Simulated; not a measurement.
Single-point calculation of Ac

- system: Ac (1 atom in the cell)
- method: DFT PBE, scalar-relativistic, plane waves, PAW, no spin polarisation

Figures and captions count atoms from 1; the log counts them from 0 in places.

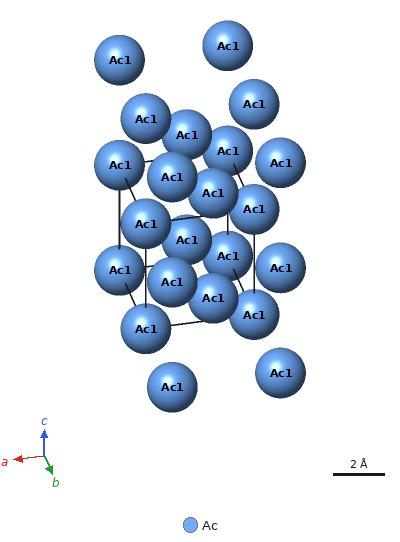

Fig. 1: The input geometry (spheres-only view of the cell 2 times as large as that of the calculation, set on its symmetry axes, repeated 1 × 2 × 2, seen at an oblique angle; atoms are numbered from 1 in the order of the input).

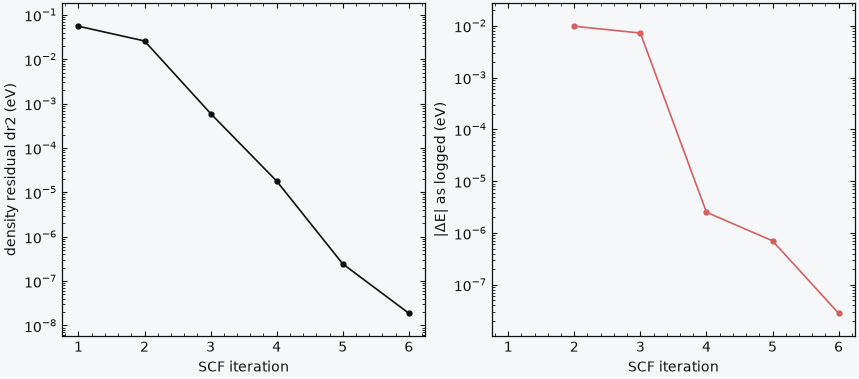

Fig. 2: Convergence of the self-consistent field: density residual dr2 and size of the energy change against the SCF iteration. The residual falls at every step.

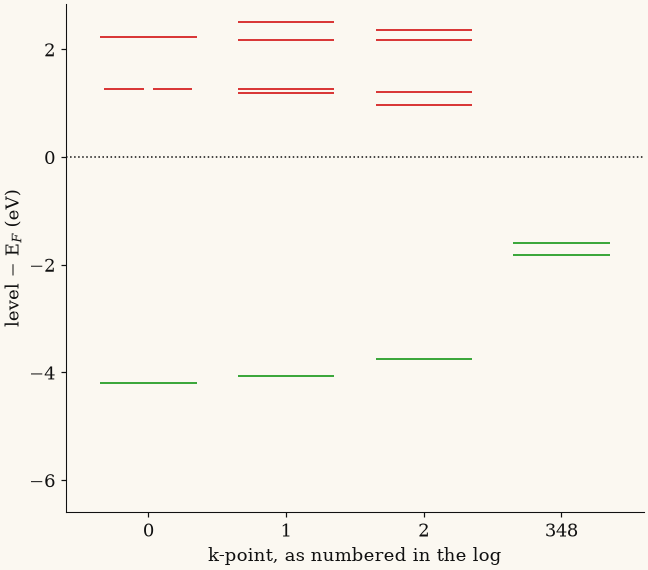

Fig. 3: Kohn–Sham levels near the Fermi level (dotted) at the few k-points that the log prints; levels within 0.02 eV of each other stand side by side. The system is metallic on the full mesh.

The input that produced these results follows, with the program's output.

### Input file
```yaml
crystal:
  lattice:
    - [0.0, 3.0881601146, 2.4495286029]
    - [3.0881601146, 0.0, 2.4495286029]
    - [3.0881601146, 3.0881601146, 0.0]
  atoms:
    - { symbol: Ac, position: [0.0, 0.0, 0.0] }
basis:
  ecutwfc: 600
  ecutrho_ratio: 5
kpoints:
  mp_grid: { grid: [16, 16, 16] }
hamiltonian:
  xc: pbe
scf:
  occupations: { method: gaussian, width: 0.15 }
output:
  forces: true
  stress: true
  eigenvalues: true
```

Run as:
```bash
dft run input.yaml --threads 2 --pin off --max-ram 5120MiB --backend cpu --events-out ev --progress --plain --runs-dir out
```

### What the program printed
```
Engine: dft, aarch64-unknown-linux-gnu
Pseudopotentials: kind: paw
Pseudopotential: Ac, paw, valence charge 21, recommended cutoff 590 eV (normal), Ac.paw
Functional definition: PBE
  parameter kappa = 0.804
  parameter beta = 0.06672455060314922
  exchange = pbe_x(kappa = kappa, mu = beta*pi^2/3)
  correlation = pbe_c(beta = beta)
Crystal: 1 atoms, lattice volume = 46.721 Å³
Basis set: ecut = 600 eV, 1545 PW (Γ), exchange–correlation on 72×72×80 points (8 copies of the dense FFT grid, shifted against one another)
Bands: 15, of which v1, the nominal top of the filled ones, is band 11 counted from 1 (10 counted from 0)
Symmetry: 16 space group operations
Space group: I4/mmm (ITA 139), of the structure as read, at distance tolerance 3.6e-5 Å
k-points: 349 of 4096
Non-local potential: Ac, projectors of the file, l = 0: 3, l = 1: 3, l = 2: 3, l = 3: 3
PAW form: soft (Blöchl's): semilocal exchange-correlation on the pseudo side does not see the compensation charge
PAW one-centre angular grid: Ac, 590 points (default); XC on 64 Gauss nodes
Initial density: superposition of atomic densities (chi_scale 0.1, normalization cell)
Initial wavefunctions: pseudopotential atomic-orbital guess
Functional: x = pbe(κ = 0.804, μ = 0.2195149727645171), c = pbe(β = 0.06672455060314922)
SCF iter   1: F=—  HF=-16034.528349 eV  |F-HF|=—  |Δ(HF+E_count)|=         —  Δρ=8.32e-3  dr2=5.56e-2  ethr=3.10e-3  ⟨swp⟩=7.7  Hψ=34998  notcnv=0
preconditioner: auto → Kerker (q_TF=auto, 2.388 Å⁻¹)  [metal: Δε(μ)=0.005 eV  Ē_g=12.943 eV  σ=0.150 eV  W_gap=0.02  n_scr=12 (ndim 8)  ℏωp=16.3 eV  f_vac=0.000  D(μ)=2.35/eV (n_scr^D=18)]
SCF iter   2: F=—  HF=-16034.518566 eV  |F-HF|=—  |Δ(HF+E_count)|=   9.78e-3  Δρ=5.48e-3  dr2=2.59e-2  ethr=2.65e-4  ⟨swp⟩=1.3  Hψ=8191  notcnv=0  defer=2
SCF iter   3: F=—  HF=-16034.511336 eV  |F-HF|=—  |Δ(HF+E_count)|=   7.23e-3  Δρ=1.16e-3  dr2=6.00e-4  ethr=1.23e-4  ⟨swp⟩=2.1  Hψ=8392  notcnv=0  defer=2
SCF iter   4: F=—  HF=-16034.511334 eV  |F-HF|=—  |Δ(HF+E_count)|=   2.51e-6  Δρ=2.35e-4  dr2=1.80e-5  ethr=2.86e-6  ⟨swp⟩=2.0  Hψ=8755  notcnv=0  defer=2
SCF iter   5: F=—  HF=-16034.511334 eV  |F-HF|=—  |Δ(HF+E_count)|=   7.04e-7  Δρ=2.77e-5  dr2=2.45e-7  ethr=8.59e-8  ⟨swp⟩=2.0  Hψ=6748  notcnv=0  defer=9
SCF iter   6: F=-16034.511334 eV  HF=-16034.511334 eV  |F-HF|=7.50e-9  |Δ(HF+E_count)|=   2.82e-8  Δρ=6.65e-6  dr2=1.89e-8  ethr=4.76e-10  ⟨swp⟩=9.2  Hψ=33246  notcnv=0
SCF 1 converged in 6 iterations: F = -16034.511334 eV  dr2 = 1.89e-8
  greatest PAW one-centre occupation: 0.994 electrons in one spin orbital (limit 2), on the Ac atom at site 0 (counted from 0), in its partial waves of l = 2
SCF converged after 6 iterations
Free energy (F): -16034.511334 eV
Harris-Foulkes:  -16034.511334 eV  (|F-HF|=7.50e-9)
Internal energy: -16034.484701 eV  (E = F + TS)
E sigma→0 (E₀):  -16034.498017 eV
Entropy (-TS):   -0.026634 eV (-26.634 meV/atom)
Fermi energy:    12.159344 eV
--- Per-component energies (eV) ---
  E_band       = -660.522839
  E_kinetic    = 394.537610
  E_local      = -3463.796925  (includes V_loc(G=0)·N_el)
  E_nonlocal   = 630.525112
  E_hartree    = 1218.082497
  E_xc         = -616.818878
  E_vxc        = -221.056952  (∫ρ·V_xc dr)
  E_paw        = -11650.931275  (= ΣΔE_a)
  E_vpaw       = -436.896573  (= ΣTr[D̂ρ^β])
  E_aug_tail   = 0.000642  (compensation charges beyond the density's cutoff)
  E_ewald      = -2546.083484
  E_smearing   = -0.026634  (= −TS)
  E_closure    = 0.000000  (closes the sum)
  Σ components = -16034.511334   (vs F -16034.511334, Δ=0.00e0)
--- Forces (eV/Å), atoms counted from 1 ---
  atom   1  Ac     0.00000000     0.00000000     0.00000000
  max |Σ_I F_I| component: 1.23e-32 eV/Å
--- Stress (GPa, compression-positive) ---
       -1.449592       0.000000       0.000000
        0.000000      -1.449592       0.000000
        0.000000       0.000000       1.403539
  P = ⅓ Tr σ = -0.4985 GPa (-4.985 kbar)
--- Band table (eV; the first three rows and the last of 349) ---
  k-point 0: bands = ["-62.7484", "-62.7417", "-62.7417", "-62.7382", "-62.7376", "-23.5249", "-2.6912", "-2.6912", "-2.6829", "7.9680", "13.4183", "13.4183", "14.3849", "15.0254", "15.0500"]
  k-point 1: bands = ["-62.7484", "-62.7417", "-62.7417", "-62.7382", "-62.7376", "-23.5218", "-2.7398", "-2.7039", "-2.6868", "8.0857", "13.3467", "13.4275", "14.3239", "14.6614", "15.3322"]
  k-point 2: bands = ["-62.7484", "-62.7416", "-62.7416", "-62.7382", "-62.7376", "-23.5132", "-2.8836", "-2.7397", "-2.6881", "8.4164", "13.1254", "13.3723", "14.3296", "14.5179", "15.1575"]
  k-point 348: bands = ["-62.7481", "-62.7412", "-62.7412", "-62.7383", "-62.7377", "-23.3846", "-3.6320", "-3.3813", "-3.3813", "10.3430", "10.5706", "15.6038", "15.8784", "15.8784", "16.1122"]
```

### Summary

```json
{"quantity": "outcome", "value": "converged"}
{"quantity": "space group (tolerance 0.01 Å)", "value": "I4/mmm (139)"}
{"quantity": "electrons treated", "value": "21"}
{"quantity": "free energy", "value": "−16034.5113 eV"}
{"quantity": "Fermi energy", "value": "12.159 eV"}
{"quantity": "gap on the k-point mesh", "value": "none (metallic)"}
{"quantity": "pressure", "value": "−0.50 GPa"}
{"quantity": "largest force (length of the vector)", "value": "under 0.001 eV/Å"}
{"quantity": "hardware", "value": "2 threads of Arm Neoverse V2, 24 GiB of memory available, shared host"}
{"quantity": "wall time", "value": "9.4 s (CPU time 19 s)"}
{"quantity": "peak memory", "value": "0.66 GiB"}
```

### Notes

Spin–orbit coupling is left out, which matters for Ac.
